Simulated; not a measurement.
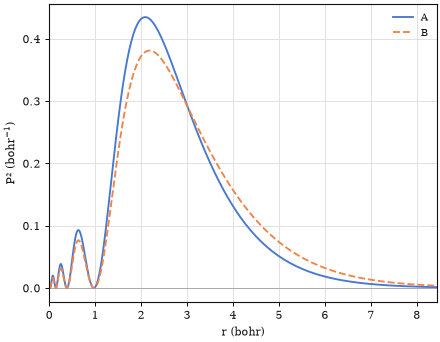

A free Cm atom was computed in two configurations: [Rn] 5f6 6d2 7s2 (high spin); [Rn] 5f7 6d1 7s2 (high spin). Theory: scalar-relativistic Kohn-Sham, r2SCAN, spin-polarised, spherical densities, finite nucleus (computed with the in-house radial solver).

The plot shows P² of the 6d up orbital in both runs (large components where relativistic).

**Which curve belongs to which run?**

A is [Rn] 5f6 6d2 7s2 (high spin) (⟨r⟩ = 2.75 bohr, eigenvalue −3.63 eV); B is [Rn] 5f7 6d1 7s2 (high spin) (⟨r⟩ = 3.01 bohr, eigenvalue −2.52 eV). The orbital is smaller where the other electrons screen the nucleus less.

Time and hardware: of two timed runs behind this, the shorter took 0.34 s of wall time and the longer 0.35 s, on one thread (processor not recorded).
